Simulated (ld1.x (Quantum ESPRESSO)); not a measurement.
# A PAW potential for silver, from input to tests

Task: generate the file, and judge it by its errors in other configurations, its logarithmic derivatives, its ghosts and its cutoff.

Method: ld1.x (Quantum ESPRESSO) 7.5, PBE, scalar-relativistic.

## (1) Settings

Typed settings, in words:

```json
{
 "element": "silver (Ag, Z = 47)",
 "type": "PAW",
 "frozen core": "[Ar] 3d10",
 "valence charge": "19",
 "reference configuration": "4s2 4p6 4d10 5s1 5p0",
 "partial waves": "4s (bound): rcut 1.35, rcutus 1.75 bohr; 5s (bound): rcut 1.35, rcutus 1.75 bohr; 4p (bound): rcut 1.35, rcutus 1.60 bohr; 5p (bound, empty): rcut 1.35, rcutus 1.60 bohr; 4d (bound): rcut 1.45, rcutus 1.80 bohr; 4d channel at 0.1 Ry: rcut 1.45, rcutus 1.80 bohr",
 "local potential": "all-electron potential smoothed inside 1.75 bohr (lloc = -1)",
 "core correction": "Bessel-smoothed model core, default radius (core density twice the valence density)",
 "augmentation charge": "BESSEL, radius 1.25 bohr"
}
```

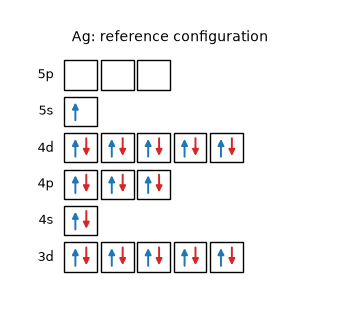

The outer shells as boxes. The arrows follow Hund's rule for the drawing; the calculation itself is spin-unpolarised.

## (2) Generation

Ag.in

```
 &input
   title='Ag', zed=47., rel=1, dft='PBE', iswitch=3,
   config='[Kr] 4d10 5s1 5p0',
   nld=3, rlderiv=1.95, eminld=-9.0, emaxld=5.0, deld=0.04
 /
 &inputp
   pseudotype=3, lpaw=.true., tm=.true., lloc=-1, rcloc=1.75,
   nlcc=.true., new_core_ps=.true.,
   which_augfun='BESSEL', rmatch_augfun=1.25,
   file_pseudopw='Ag.UPF', file_wfcaegen='ae.wfc', file_wfcncgen='nc.wfc', file_beta='beta', file_chi='chi', file_wfcusgen='us.wfc'
 /
6
4S  1  0   2.00   0.00  1.35  1.75  0.0
5S  2  0   1.00   0.00  1.35  1.75  0.0
4P  2  1   6.00   0.00  1.35  1.60  0.0
5P  3  1   0.00   0.00  1.35  1.60  0.0
4D  3  2  10.00   0.00  1.45  1.80  0.0
4D  3  2   0.00   0.10  1.45  1.80  0.0
 &test
   configts(1)='4s2 4p6 4d10 5s1 5p0'
 /
```

The run is started by

```
$ ld1.x < Ag.in > Ag.out
```

What the program wrote to Ag.out (without the banner and most projector matrices):

```text
     Program LD1 v.7.5
     --------------------------- All-electron run ----------------------------

     Ag
     scalar relativistic calculation

     atomic number is 47.00
     dft =PBE   lsd =0 sic =0 latt =0  beta=0.20 tr2=1.0E-14
     Exchange-correlation= PBE
                           (   1   4   3   4   0   0   0)
     mesh =1237 r(mesh) =  99.46963 a.u. xmin = -7.00 dx = 0.01250
     1 Ry =  13.60569312 eV, c = 137.03599908

     n l     nl                  e(Ry)          e(Ha)          e(eV)
     1 0     1S 1( 2.00)     -1861.7536      -930.8768    -25330.4483
     2 0     2S 1( 2.00)      -274.1154      -137.0577     -3729.5296
     2 1     2P 1( 6.00)      -245.8688      -122.9344     -3345.2153
     3 0     3S 1( 2.00)       -50.2523       -25.1262      -683.7174
     3 1     3P 1( 6.00)       -40.9750       -20.4875      -557.4932
     4 0     4S 1( 2.00)        -6.9861        -3.4931       -95.0511
     4 1     4P 1( 6.00)        -4.3046        -2.1523       -58.5668
     3 2     3D 1(10.00)       -26.3476       -13.1738      -358.4778
     4 2     4D 1(10.00)        -0.5471        -0.2735        -7.4433
     5 0     5S 1( 1.00)        -0.3237        -0.1619        -4.4046
     5 1     5P 1( 0.00)        -0.0541        -0.0271        -0.7367

     final scf error:  5.8E-15 reached in  29 iterations

     Etot =  -10632.075544 Ry,   -5316.037772 Ha, -144656.757108 eV

     Ekin =   11045.682223 Ry,    5522.841111 Ha,  150284.162659 eV
     Encl =  -25700.050737 Ry,  -12850.025369 Ha, -349667.003579 eV
     Eh   =    4320.465290 Ry,    2160.232645 Ha,   58782.924888 eV
     Exc  =    -298.172319 Ry,    -149.086160 Ha,   -4056.841075 eV

     normalization and overlap integrals

     s(1S/1S) =  1.000000  <r> =   0.0311  <r2> =    0.0013  r(max) =   0.0202
     s(2S/2S) =  1.000000  <r> =   0.1349  <r2> =    0.0215  r(max) =   0.1136
     s(2P/2P) =  1.000000  <r> =   0.1177  <r2> =    0.0169  r(max) =   0.0907
     s(3S/3S) =  1.000000  <r> =   0.3685  <r2> =    0.1553  r(max) =   0.3328
     s(3P/3P) =  1.000000  <r> =   0.3676  <r2> =    0.1569  r(max) =   0.3246
     s(4S/4S) =  1.000000  <r> =   0.9120  <r2> =    0.9431  r(max) =   0.8186
     s(4P/4P) =  1.000000  <r> =   1.0010  <r2> =    1.1499  r(max) =   0.8714
     s(3D/3D) =  1.000000  <r> =   0.3458  <r2> =    0.1425  r(max) =   0.2725
     s(4D/4D) =  1.000000  <r> =   1.4179  <r2> =    2.5077  r(max) =   1.0381
     s(5S/5S) =  1.000000  <r> =   3.1661  <r2> =   11.7172  r(max) =   2.4902
     s(5P/5P) =  1.000000  <r> =   5.3534  <r2> =   35.0967  r(max) =   3.8569

     ------------------------ End of All-electron run ------------------------

     --------------------- Generating PAW atomic setup --------------------

      Generating local potential from pseudized AE potential:
      Matching radius rcloc =   1.7500

      Local pseudo, rcloc= 1.733 Estimated cut-off energy=     8.46 Ry

      Computing core charge for nlcc:

       r > 0.59 : true rho core
      Core charge pseudized with two Bessel functions
      Integrated core pseudo-charge :  17.24
      Wfc-us  4S rcutus= 1.733  Estimated cut-off energy=    19.07 Ry
      Wfc-us  5S rcutus= 1.733  Estimated cut-off energy=    38.82 Ry
      Wfc-us  4P rcutus= 1.608  Estimated cut-off energy=    33.06 Ry
      Wfc-us  5P rcutus= 1.608  Estimated cut-off energy=    60.92 Ry
      Wfc-us  4D rcutus= 1.822  Estimated cut-off energy=    35.20 Ry
      Wfc-us  4D rcutus= 1.822  Estimated cut-off energy=    40.50 Ry

     Required augmentation: BESSEL   radius:    1.250000
     Suggested rho cutoff for augmentation:  63.33 Ry

     Estimated PAW energy = -557.202216 Ryd

     The PAW screened D coefficients
     0.28507     2.84787     0.00000     0.00000     0.00000     0.00000
     2.84787     1.47542     0.00000     0.00000     0.00000     0.00000
     0.00000     0.00000    -2.28047    -0.03704     0.00000     0.00000
     0.00000     0.00000    -0.03704    -0.11508     0.00000     0.00000
     0.00000     0.00000     0.00000     0.00000    -1.07419    -0.61571
     0.00000     0.00000     0.00000     0.00000    -0.61571    -0.34977

     The PAW descreened D coefficients (US)
     0.78963    -0.88778     0.00000     0.00000     0.00000     0.00000
    -0.88778    -1.56050     0.00000     0.00000     0.00000     0.00000
     0.00000     0.00000     0.05640    -0.81586     0.00000     0.00000
     0.00000     0.00000    -0.81586    -0.51849     0.00000     0.00000
     0.00000     0.00000     0.00000     0.00000     2.57689     1.67030
     0.00000     0.00000     0.00000     0.00000     1.67030     1.08132

     ------------------- End of pseudopotential generation -------------------

     [... the all-electron block is printed once more ...]


     Computing logarithmic derivative in   1.95155
     Computing logarithmic derivative in   1.95155
     Computing the partial wave expansion
     R is outside the sphere for l=    0 j= 0.00
     R is outside the sphere for l=    0 j= 0.00
     R is outside the sphere for l=    1 j= 0.00
     R is outside the sphere for l=    1 j= 0.00
     R is outside the sphere for l=    2 j= 0.00
     R is outside the sphere for l=    2 j= 0.00

     ---------------------- Testing the pseudopotential ----------------------

     Ag
     scalar relativistic calculation

     atomic number is 47.00   valence charge is 19.00
     dft = SLA  PW   PBX  PBC   lsd =0 sic =0 latt =0  beta=0.20 tr2=1.0E-14
     mesh =1237 r(mesh) =  99.46963 xmin = -7.00 dx = 0.01250

     n l     nl             e AE (Ry)        e PS (Ry)    De AE-PS (Ry)
     1 0     4S   1( 2.00)       -6.98613       -6.98611       -0.00002
     2 1     4P   1( 6.00)       -4.30458       -4.30456       -0.00002
     3 2     4D   1(10.00)       -0.54707       -0.54706       -0.00001
     2 0     5S   1( 1.00)       -0.32373       -0.32374        0.00000
     3 1     5P   1( 0.00)       -0.05415       -0.05415        0.00000

     eps = 1.6E-15  iter =  6

     Etot =  -10632.075544 Ry,   -5316.037772 Ha, -144656.757108 eV
     Etotps =  -557.202158 Ry,    -278.601079 Ha,   -7581.121576 eV

     Ekin =     392.619851 Ry,     196.309926 Ha,    5341.865210 eV
     Encl =    -909.346672 Ry,    -454.673336 Ha,  -12372.291755 eV
     Ehrt =     257.697081 Ry,     128.848541 Ha,    3506.147410 eV
     Ecxc =    -298.172420 Ry,    -149.086210 Ha,   -4056.842440 eV
     (Ecc =     -82.654272 Ry,     -41.327136 Ha,   -1124.568655 eV)

     ---------------------- End of pseudopotential test ----------------------
```

Run time: 2.2 s. Hardware: 1 thread of Neoverse-V1, shared host. (Generation and the later configuration tests together.)

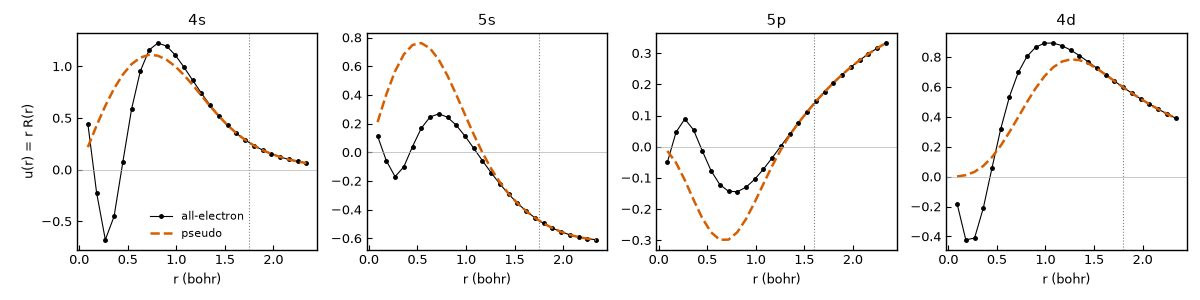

Bound waves of the atom and their pseudo partners (4s, 5s, 5p, 4d), with the matching radii dotted. The curves join 26 sampled radii, too few to resolve the innermost nodes.

## (3) Testing the new file in other configurations

Ag.test.in

```
 &input
   title='Ag', zed=47., rel=1, dft='PBE', iswitch=2,
   config='[Kr] 4d10 5s1 5p0'
 /
 &test
   file_pseudo='Ag.UPF', nconf=8,
   configts(1)='4s2 4p6 4d10 5s1 5p0',
   configts(2)='4s2 4p6 4d10 5s0 5p0',
   configts(3)='4s2 4p6 4d9 5s0 5p0',
   configts(4)='4s2 4p6 4d8 5s0 5p0',
   configts(5)='4s2 4p6 4d9 5s1 5p1',
   configts(6)='4s2 4p6 4d10 5s0 5p1',
   configts(7)='4s2 4p6 4d7 5s0 5p0',
   configts(8)='4s2 4p6 4d9 5s2 5p0'
 /
```

The run is started by

```
$ ld1.x < Ag.test.in > Ag.test.out
```

Ag.test.out, the pseudopotential blocks:

```text
     ---------------------- Testing the pseudopotential ----------------------

     Ag
     scalar relativistic calculation

     atomic number is 47.00   valence charge is 19.00
     dft =SLA  PW   PBX  PBC   lsd =0 sic =0 latt =0  beta=0.20 tr2=1.0E-14
     mesh =1237 r(mesh) =  99.46963 xmin = -7.00 dx = 0.01250

     n l     nl             e AE (Ry)        e PS (Ry)    De AE-PS (Ry)
     1 0     4S   1( 2.00)       -6.98613       -6.98611       -0.00002
     2 1     4P   1( 6.00)       -4.30458       -4.30456       -0.00002
     3 2     4D   1(10.00)       -0.54707       -0.54706       -0.00001
     2 0     5S   1( 1.00)       -0.32373       -0.32374        0.00000
     3 1     5P   1( 0.00)       -0.05415       -0.05415        0.00000

     eps = 1.7E-15  iter =  6

     Etot =  -10632.075544 Ry,   -5316.037772 Ha, -144656.757108 eV
     Etotps =  -557.202158 Ry,    -278.601079 Ha,   -7581.121576 eV

     Ekin =     392.619851 Ry,     196.309926 Ha,    5341.865210 eV
     Encl =    -909.346672 Ry,    -454.673336 Ha,  -12372.291755 eV
     Ehrt =     257.697081 Ry,     128.848541 Ha,    3506.147410 eV
     Ecxc =    -298.172420 Ry,    -149.086210 Ha,   -4056.842440 eV
     (Ecc =     -82.654272 Ry,     -41.327136 Ha,   -1124.568655 eV)

     ---------------------- End of pseudopotential test ----------------------

     ---------------------- Testing the pseudopotential ----------------------

     Ag
     [...]
     n l     nl             e AE (Ry)        e PS (Ry)    De AE-PS (Ry)
     1 0     4S   1( 2.00)       -7.59065       -7.59029       -0.00036
     2 1     4P   1( 6.00)       -4.91145       -4.91138       -0.00007
     3 2     4D   1(10.00)       -1.14941       -1.14940       -0.00001
     2 0     5S   1( 0.00)       -0.82952       -0.82941       -0.00011
     3 1     5P   1( 0.00)       -0.46274       -0.46280        0.00006

     eps = 1.3E-15  iter = 15

     Etot =  -10631.505396 Ry,   -5315.752698 Ha, -144648.999851 eV
     Etotps =  -556.631947 Ry,    -278.315974 Ha,   -7573.363460 eV
     dEtot_ae =       0.570148 Ry
     dEtot_ps =       0.570211 Ry,   Delta E=      -0.000063 Ry

     [...]
     ---------------------- End of pseudopotential test ----------------------

     ---------------------- Testing the pseudopotential ----------------------

     Ag
     [...]
     n l     nl             e AE (Ry)        e PS (Ry)    De AE-PS (Ry)
     1 0     4S   1( 2.00)       -8.64340       -8.64292       -0.00049
     2 1     4P   1( 6.00)       -5.95168       -5.95153       -0.00015
     3 2     4D   1( 9.00)       -2.12347       -2.12338       -0.00009
     2 0     5S   1( 0.00)       -1.52825       -1.52788       -0.00037
     3 1     5P   1( 0.00)       -1.05448       -1.05502        0.00054

     eps = 7.7E-15  iter =  9

     Etot =  -10629.880051 Ry,   -5314.940025 Ha, -144626.885902 eV
     Etotps =  -555.006529 Ry,    -277.503264 Ha,   -7551.248515 eV
     dEtot_ae =       2.195493 Ry
     dEtot_ps =       2.195629 Ry,   Delta E=      -0.000136 Ry

     [...]
     ---------------------- End of pseudopotential test ----------------------

     ---------------------- Testing the pseudopotential ----------------------

     Ag
     [...]
     n l     nl             e AE (Ry)        e PS (Ry)    De AE-PS (Ry)
     1 0     4S   1( 2.00)       -9.82713       -9.82663       -0.00050
     2 1     4P   1( 6.00)       -7.11735       -7.11733       -0.00002
     3 2     4D   1( 8.00)       -3.21492       -3.21486       -0.00006
     2 0     5S   1( 0.00)       -2.31048       -2.30938       -0.00110
     3 1     5P   1( 0.00)       -1.74292       -1.74563        0.00272

     eps = 6.2E-15  iter = 14

     Etot =  -10627.219911 Ry,   -5313.609956 Ha, -144590.692866 eV
     Etotps =  -552.346170 Ry,    -276.173085 Ha,   -7515.052480 eV
     dEtot_ae =       4.855632 Ry
     dEtot_ps =       4.855989 Ry,   Delta E=      -0.000357 Ry

     [...]
     ---------------------- End of pseudopotential test ----------------------

     ---------------------- Testing the pseudopotential ----------------------

     Ag
     [...]
     n l     nl             e AE (Ry)        e PS (Ry)    De AE-PS (Ry)
     1 0     4S   1( 2.00)       -7.42853       -7.42839       -0.00014
     2 1     4P   1( 6.00)       -4.73559       -4.73544       -0.00016
     3 2     4D   1( 9.00)       -0.92072       -0.92059       -0.00013
     2 0     5S   1( 1.00)       -0.49606       -0.49599       -0.00007
     3 1     5P   1( 1.00)       -0.15316       -0.15316        0.00001

     eps = 6.7E-15  iter = 14

     Etot =  -10631.445495 Ry,   -5315.722747 Ha, -144648.184856 eV
     Etotps =  -556.572183 Ry,    -278.286092 Ha,   -7572.550327 eV
     dEtot_ae =       0.630049 Ry
     dEtot_ps =       0.629975 Ry,   Delta E=       0.000074 Ry

     [...]
     ---------------------- End of pseudopotential test ----------------------

     ---------------------- Testing the pseudopotential ----------------------

     Ag
     [...]
     n l     nl             e AE (Ry)        e PS (Ry)    De AE-PS (Ry)
     1 0     4S   1( 2.00)       -7.13467       -7.13415       -0.00052
     2 1     4P   1( 6.00)       -4.45436       -4.45419       -0.00016
     3 2     4D   1(10.00)       -0.69327       -0.69318       -0.00009
     2 0     5S   1( 0.00)       -0.42303       -0.42287       -0.00015
     3 1     5P   1( 1.00)       -0.12424       -0.12425        0.00000

     eps = 5.0E-16  iter = 11

     Etot =  -10631.791410 Ry,   -5315.895705 Ha, -144652.891267 eV
     Etotps =  -556.918045 Ry,    -278.459023 Ha,   -7577.256017 eV
     dEtot_ae =       0.284134 Ry
     dEtot_ps =       0.284113 Ry,   Delta E=       0.000021 Ry

     [...]
     ---------------------- End of pseudopotential test ----------------------

     ---------------------- Testing the pseudopotential ----------------------

     Ag
     [...]
     n l     nl             e AE (Ry)        e PS (Ry)    De AE-PS (Ry)
     1 0     4S   1( 2.00)      -11.11637      -11.11606       -0.00031
     2 1     4P   1( 6.00)       -8.38385       -8.38433        0.00048
     3 2     4D   1( 7.00)       -4.40306       -4.40323        0.00017
     2 0     5S   1( 0.00)       -3.16250       -3.15971       -0.00279
     3 1     5P   1( 0.00)       -2.50954       -2.51910        0.00955  !

     eps = 5.2E-15  iter = 16

     Etot =  -10623.418864 Ry,   -5311.709432 Ha, -144538.976976 eV
     Etotps =  -548.544564 Ry,    -274.272282 Ha,   -7463.329006 eV
     dEtot_ae =       8.656680 Ry
     dEtot_ps =       8.657594 Ry,   Delta E=      -0.000914 Ry

     [...]
     ---------------------- End of pseudopotential test ----------------------

     ---------------------- Testing the pseudopotential ----------------------

     Ag
     [...]
     n l     nl             e AE (Ry)        e PS (Ry)    De AE-PS (Ry)
     1 0     4S   1( 2.00)       -7.29087       -7.29118        0.00032
     2 1     4P   1( 6.00)       -4.59742       -4.59714       -0.00028
     3 2     4D   1( 9.00)       -0.78718       -0.78688       -0.00029
     2 0     5S   1( 2.00)       -0.40805       -0.40821        0.00016
     3 1     5P   1( 0.00)       -0.09034       -0.09019       -0.00014

     eps = 1.2E-15  iter = 11

     Etot =  -10631.775891 Ry,   -5315.887945 Ha, -144652.680124 eV
     Etotps =  -556.902760 Ry,    -278.451380 Ha,   -7577.048046 eV
     dEtot_ae =       0.299653 Ry
     dEtot_ps =       0.299399 Ry,   Delta E=       0.000254 Ry

     [...]
     ---------------------- End of pseudopotential test ----------------------
```

The tests as a table, with energies relative to 4s2 4p6 4d10 5s1 5p0.

```csv
valence configuration,charge,ΔE all-electron (eV),error AE − PS (meV)
4s2 4p6 4d10 5s0 5p0,+1,7.757,-0.9
4s2 4p6 4d9 5s0 5p0,+2,29.871,-1.9
4s2 4p6 4d8 5s0 5p0,+3,66.064,-4.9
4s2 4p6 4d9 5s1 5p1,0,8.572,+1.0
4s2 4p6 4d10 5s0 5p1,0,3.866,+0.3
4s2 4p6 4d7 5s0 5p0,+4,117.780,-12
4s2 4p6 4d9 5s2 5p0,0,4.077,+3.5
```

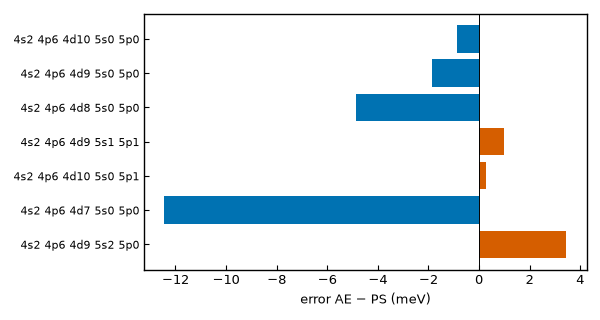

Error of the potential in each test configuration.

## (4) Logarithmic derivatives

Taken from the files of the generation run. The phase is arctan(r·u′/u) with u = r·R, unwrapped, with energies in Ry. A pole is an energy at which the radial function vanishes at the test radius. The pseudo phase is shifted by a multiple of π to meet the all-electron one at the reference energy. Levels narrower than the energy grid can be missing from the poles. Left out: s, where the overlap operator is not positive , so their phases aren't trusted. The last column is the largest difference on the grid between −1 and +1 Ry.

| channel | radius (bohr) | reference (Ry) | poles AE | poles PS | window around the reference with phases within 0.05 rad (Ry) | largest difference near zero (rad) |
| --- | --- | --- | --- | --- | --- | --- |
| p | 1.95 | -0.05 | -4.02 | -4.02 | below 2.2 | 0.002 |
| d | 1.95 | -0.55 | 0.37 | 0.37 | the whole range | 0.000 |

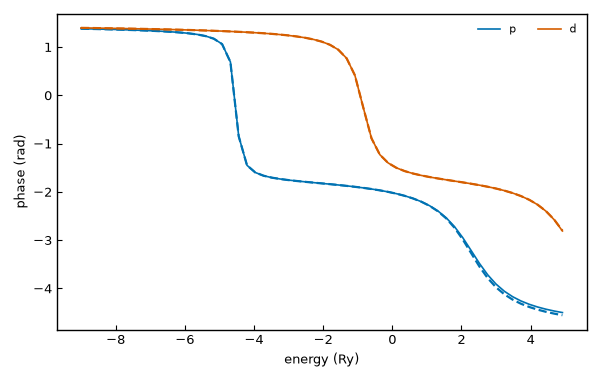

All-electron (solid) and pseudo (dashed) phases against energy.

## (5) Plane-wave convergence, by spherical Bessel functions

A separate test, outside the generator: the pseudo-atom's Hamiltonian at the reference potential is diagonalised in spherical Bessel functions j_l(qr) that vanish at 20 bohr, with q² up to the cutoff.

No cutoffs are read. The overlap operator is not positive in s (lowest eigenvalue -0.035), so the test is not defined there. The ghost test is not conclusive.

## (6) Summary of results

| quantity | value |
| --- | --- |
| cutoffs | not determined |
| bound ghosts | not determined |
| largest test error (AE − PS) | -12 meV, for 4s2 4p6 4d7 5s0 5p0 |
| largest phase difference near zero energy, channels read | 0.002 rad |
| lowest eigenvalue of the overlap (Bessel basis) | -0.035 (s) |

What this shows: The overlap operator is not positive definite in s, so a plane-wave run would break down once the basis is large enough. By total energies transferability is good: the largest error is 12 meV on 117.8 eV, for 4s2 4p6 4d7 5s0 5p0. No cutoffs are read. Ghosts could not be judged. Near zero energy the phases of the channels with partial waves that could be evaluated agree within 0.002 rad.
